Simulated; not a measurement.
## Electronic structure of BFGeH6N2O (SMILES N[B](O)[GeH]([NH2])[F]) in real space

The calculation's input:

```
crystal:
  periodic: [false, false, false]
  atoms:
    - { symbol: "N", position_ang: [-0.8559, -1.3068, 1.0184] }
    - { symbol: B, position_ang: [0.033, -0.0722, 1.0801] }
    - { symbol: O, position_ang: [0.5401, 0.3566, 2.3568] }
    - { symbol: Ge, position_ang: [0.6176, 0.948, -0.601] }
    - { symbol: "N", position_ang: [-0.2899, 0.1592, -2.0933] }
    - { symbol: F, position_ang: [0.0375, 2.6278, -0.4487] }
    - { symbol: H, position_ang: [-0.29762, -2.10479, 1.28639] }
    - { symbol: H, position_ang: [-1.54696, -1.12154, 1.82991] }
    - { symbol: H, position_ang: [1.4212, -0.1362, 2.5117] }
    - { symbol: H, position_ang: [2.0829, 0.8781, -0.7614] }
    - { symbol: H, position_ang: [-1.3285, 0.1802, -1.8624] }
    - { symbol: H, position_ang: [0.0176, -0.8286, -2.0805] }
basis:
  gaussian: { orbitals: def2-SVP }
hamiltonian:
  xc: lda
relax:
  f_tol: 0.015
  max_steps: 40
output:
  orbitals: {}
```

Launched as:

```sh
dft run input.yaml --threads 2 --pin off --max-ram 3072MiB --backend cpu --events-out ev --progress --plain --runs-dir out
```

The fields are those of the relaxed geometry.

The calculation used RKS LDA/def2-SVP.

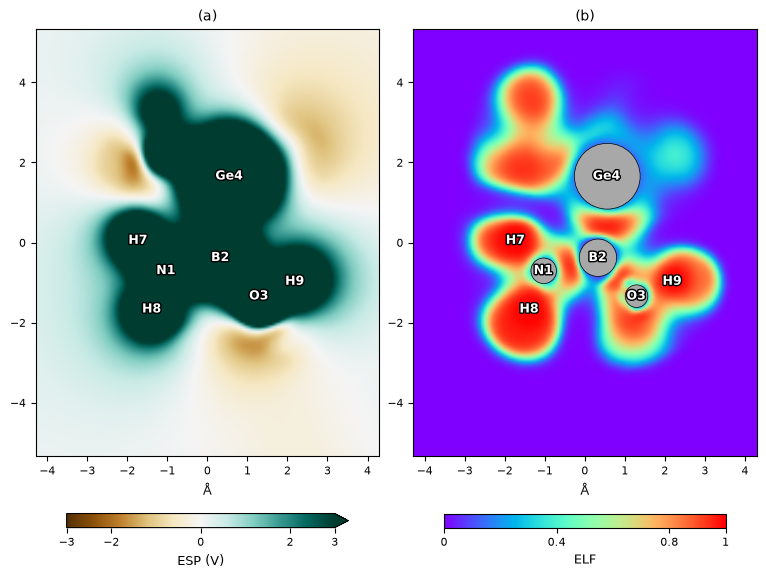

Figure 1. (a) molecular electrostatic potential; (b) ELF on the plane of atoms B2, N1 and H7. Grey discs cover the atomic cores in the ELF map.

Question: What does the map show?

Answer: The section cuts through N, B, O, Ge and H sites.
B–O (1.36 Å): the ELF peaks at about 0.90 between the atoms, as expected for a shared but strongly polarised pair.
B–N (1.39 Å): the ELF peaks at about 0.95 between the atoms: a shared but strongly polarised pair.
Ge–B (2.05 Å): the ELF peaks at about 0.95 between the atoms (a covalent bond).
O–H (0.97 Å): the ELF climbs to about 1 towards the hydrogen, as it does in any bond to H: an ordinary covalent bond to hydrogen.
N–H (1.02 Å): the ELF climbs to about 1 towards the hydrogen; an ordinary covalent bond to hydrogen.
The ELF also peaks beside O3 and N5, away from the bonds: lone-pair regions.
In this plane, outside the dense part of the molecule, the potential is most negative (−1.7 V) near N5, which lies off the plane.

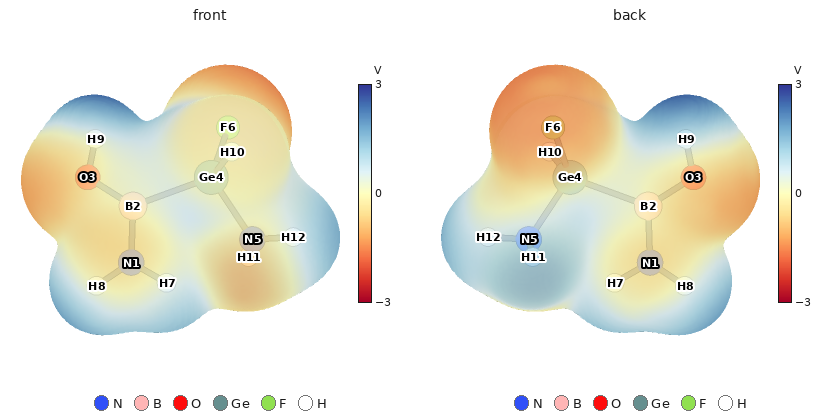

Figure 2. The electrostatic potential painted on the density surface at 0.002 e/bohr³, seen from the front and from behind; red is negative and blue positive.

Question: Where is the surface potential most negative and most positive?

Answer: The most negative region (about −1.5 V) lies over F6, the most positive (about +2.4 V) over H9.

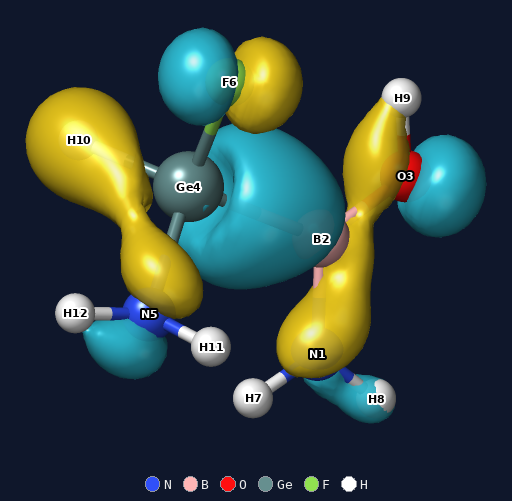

Figure 3. The HOMO−1 at ±0.15 Å⁻³ᐟ² (yellow and cyan are the two phases), seen at an oblique angle.

Question: Where does this orbital lie, and at what energy?

Answer: By Hirshfeld shares it lies mainly on Ge4 (about 30 %), B2 (about 20 %), F6 (about 15 %), O3 (about 15 %), H10 (about 10 %) and N5 (about 5 %). Its energy is −6.44 eV.

Time and hardware: the LDA/def2-SVP relaxation behind this (12 atoms in its input) took 60 s of wall time on 2 threads of Arm Neoverse V1, with a peak memory of 0.19 GiB. The host was shared with other jobs. The program was a development build.
